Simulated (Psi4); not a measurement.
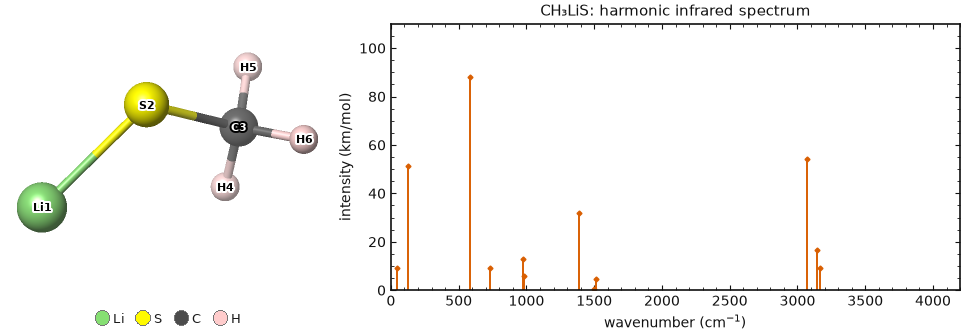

Infrared spectrum of CH₃LiS, SMILES [Li][S]C, singlet. Unscaled harmonic wavenumbers and double-harmonic intensities, CAM-B3LYP/6-31G(d,p) with Psi4 1.11, at a geometry relaxed at this level, isolated molecule.

**Which lines are the most intense?**

582.9 cm⁻¹ (88.0 km/mol), 3068.4 cm⁻¹ (54.4 km/mol) and 128.6 cm⁻¹ (51.3 km/mol).

**Which is the highest mode?**

3162.8 cm⁻¹ (9.0 km/mol).

**List the modes.**

```tsv
cm⁻¹	km/mol
41.9	9.1
128.6	51.3
582.9	88.0
728.3	9.1
973.0	12.8
979.3	5.7
1385.0	31.9
1501.8	0.4
1513.9	4.5
3068.4	54.4
3143.4	16.5
3162.8	9.0
```

Caveats: double-zeta basis.

Run time: the Psi4 run behind this (6 atoms in its input) took 3.5 min of wall time on one thread of AMD EPYC 7R43 (Zen 3). The host was shared, so the time is rough.
